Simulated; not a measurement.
# TiB₂/Be₂C/TiB₂, plane by plane

A film of Be₂C between TiB₂ on both sides, with empty space beyond the electrodes. The atoms were relaxed with PBE.

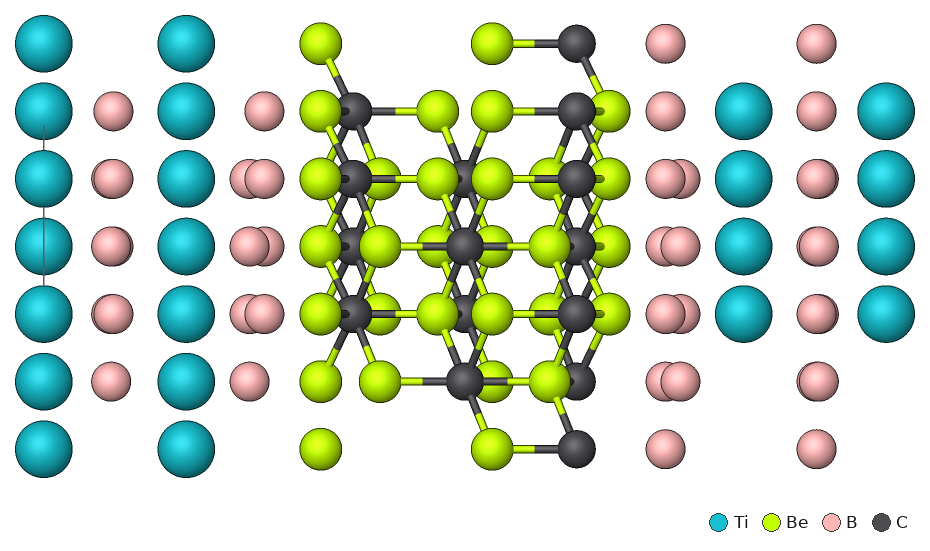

Be₂C has the fluorite structure here. Left to right the picture shows four planes of TiB₂, nine planes that each hold Be or C, and four planes of TiB₂. From its first to its last plane the Be₂C film measures 6.46 Å. On both sides the electrode's nearest plane stands 1.43 Å away. To share one net in the plane, the materials are stretched (+) or compressed (−) along the interface: Be₂C by −1.0 %.

| plane | atoms | distance to the next (Å) |
| --- | --- | --- |
| 1 | 1 Ti | 1.53 |
| 2 | 2 B | 1.66 |
| 3 | 1 Ti | 1.58 |
| 4 | 2 B | 1.43 |
| 5 | 1 Be | 0.73 |
| 6 | 1 C | 0.60 |
| 7 | 1 Be | 1.29 |
| 8 | 1 Be | 0.61 |
| 9 | 1 C | 0.61 |
| 10 | 1 Be | 1.29 |
| 11 | 1 Be | 0.60 |
| 12 | 1 C | 0.73 |
| 13 | 1 Be | 1.43 |
| 14 | 2 B | 1.58 |
| 15 | 1 Ti | 1.66 |
| 16 | 2 B | 1.53 |
| 17 | 1 Ti |  |

Cost of the run (relaxation of atoms, PBE, Ti4Be6B8C3, 21 atoms, k-mesh 8×8×1, cutoff 420 eV): 25 s of wall time on 4 threads of Arm Neoverse V2, shared host.
